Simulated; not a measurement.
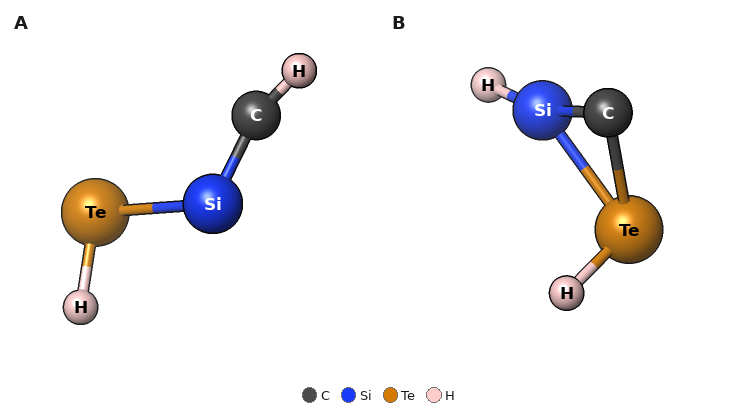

2 stationary structures of one formula. Geometries: PBE0-D4/def2-TZVP. Electronic energies: RHF-CCSD(T) (frozen core)/def2-TZVPP, without zero-point energy. No frequency run is at hand to confirm each as a minimum.

Which is lowest in energy, and by how much?

A is lowest (Cs); B lies 152.3 kJ/mol above it (C1).

Give E(B) − E(A) in kJ/mol at these levels too: RHF-CCSD(T) (frozen core)/def2-TZVPP; PBE-D4/def2-TZVPP; r2SCAN-D4/def2-TZVPP; ωB97M-V/def2-TZVPP; B3LYP-D4/def2-TZVPP; PBE0-D4/def2-TZVPP; PBE0-D4/def2-TZVP.

| level | E(B) − E(A) (kJ/mol) |
| --- | --- |
| RHF-CCSD(T) (frozen core)/def2-TZVPP | +152.3 |
| PBE-D4/def2-TZVPP | +133.4 |
| r2SCAN-D4/def2-TZVPP | +139.9 |
| ωB97M-V/def2-TZVPP | +152.5 |
| B3LYP-D4/def2-TZVPP | +155.2 |
| PBE0-D4/def2-TZVPP | +142.1 |
| PBE0-D4/def2-TZVP | +141.3 |

Timing: 14 timed runs behind this (inputs of 5 atoms) needed 1.6 to 32 s of wall time each (median 3.3 s), on 2 threads of Arm Neoverse V1. The hosts were shared, and the program was a development build.
